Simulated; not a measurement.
# The atoms of 79B₂O₃–21CaO (mol %) glass

A 79B₂O₃–21CaO (mol %) glass at 2.33 g/cm³. The cell comes from a melt at 3000 K, run with Guillot and Sator's pair potential (2007) with the boron terms of Wang and co-workers (2018) and cooled to 300 K at 100 K/ps. After that the atoms were relaxed with PBE in the fixed cell. At this density PBE finds a pressure of −2.5 GPa: the cell would rather shrink. The frame is the periodic cell; solids at its faces reach over the edge.

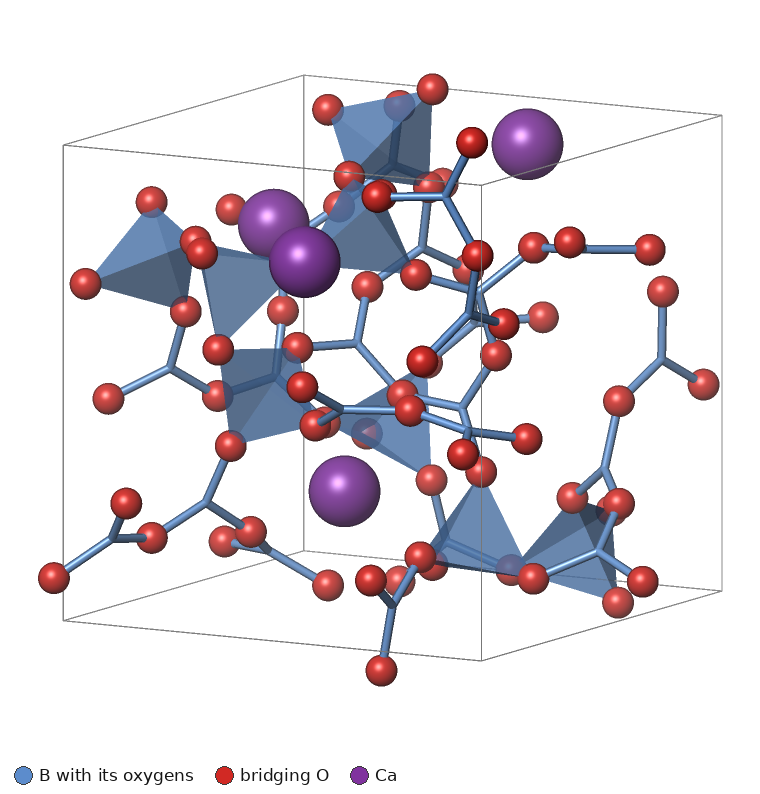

Each solid has a B atom inside and that atom's oxygens at its corners; atoms with fewer than four oxygens are drawn with sticks. All 49 oxygens bridge: they belong to two or more such atoms. Neighbouring groups share one corner each, never an edge. Real B₂O₃ glass holds many flat rings of three boron atoms (boroxol rings); in this cell there are none.

Values given without a source come from calculations.

Run time: 2.4 min on 4 threads of Arm Neoverse V2, shared host (relaxation of atoms, PBE, Ca4B30O49, 83 atoms, k-mesh 1×1×1, cutoff 420 eV).
